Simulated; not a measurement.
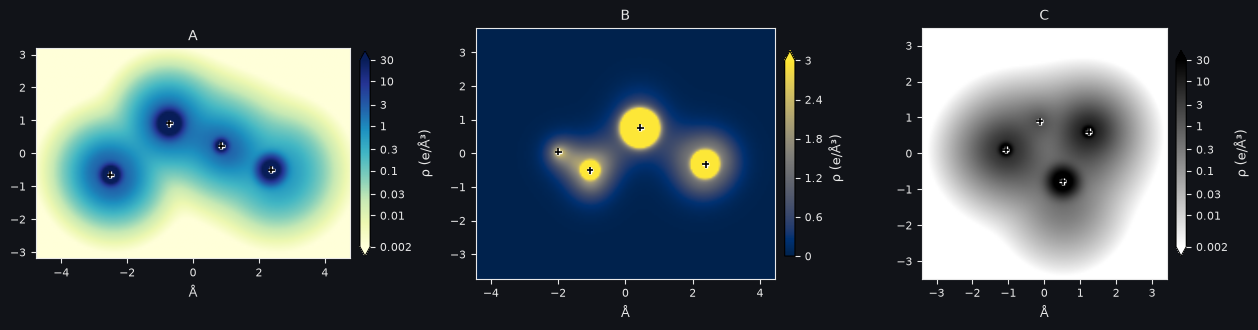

The total electron density of 3 systems, each on a plane through atoms (crosses mark nuclei in the plane).

Computed with RKS PBE0-D4/def2-TZVPP.

System 1: CH$_{6}$GeS, the plane of atoms Ge1, C2 and H7. The reactant side of a reaction path; geometry: PBE0-D4/def2-TZVP.

```xyz
9

Ge   -0.8177   -0.1017   -0.1307
C     0.7438    0.8884    0.4835
S    -0.2258   -1.6863   -1.5848
H     0.5085   -2.3757   -0.6964
H    -1.7811    0.7914   -0.9285
H    -1.5595   -0.7477    1.0546
H     0.4406    1.6857    1.1647
H     1.4287    0.2209    1.0078
H     1.2625    1.3249   -0.3702
```

System 2: F$_{2}$H$_{3}$NOSi, the plane of atoms Si1, N2 and H4. A transition-state structure; geometry: PBE0-D4/def2-TZVP.

```yaml
atoms:
  - { symbol: Si, position_ang: [-0.8058, 0.2234, 0.2137] }
  - { symbol: N, position_ang: [0.9417, -0.1792, -0.1374] }
  - { symbol: O, position_ang: [-1.2054, -0.6422, -1.0203] }
  - { symbol: H, position_ang: [0.1842, -0.7115, -0.9554] }
  - { symbol: F, position_ang: [-0.9732, 1.7936, 0.2170] }
  - { symbol: F, position_ang: [-1.1429, -0.2270, 1.6893] }
  - { symbol: H, position_ang: [1.4443, -0.7990, 0.4851] }
  - { symbol: H, position_ang: [1.5569, 0.5420, -0.4919] }
```

System 3: CBrClSi, the molecular plane. Geometry: PBE0-D4/def2-TZVP.

```xyz
4

Cl    2.3087   -0.2385   -3.7035
Si   -0.4807   -0.8897    0.2593
C     0.4636    0.0615   -0.7592
Br    1.4436    0.9761   -1.8478
```

**Match each panel to its system.**

Panel A is system 3, CBrClSi: the plane holds Cl, Si, C and Br. C–Si (1.68 Å): ρ at the midpoint is about 1.1 e/Å³. Panel B is system 1, CH$_{6}$GeS: the plane holds Ge, C, S and H. C–Ge (1.95 Å): ρ at the midpoint is about 0.88 e/Å³. Panel C is system 2, F$_{2}$H$_{3}$NOSi: the plane holds Si, N, O and H. Si–O (1.56 Å): the density is about 1.5 e/Å³ at the midpoint.

Time and hardware: 3 timed runs behind this (PBE0-D4/def2-TZVPP; inputs of 4 to 9 atoms) needed 1.9 to 4.5 s of wall time each, on 2 to 4 threads of Arm Neoverse N1 or Arm Neoverse V1. Launch command of the longest: `dft run in.yaml --threads 2 --pin off --events-out ev --progress --plain --max-ram 4352MiB`. The hosts were shared with other jobs. The program was a development build.
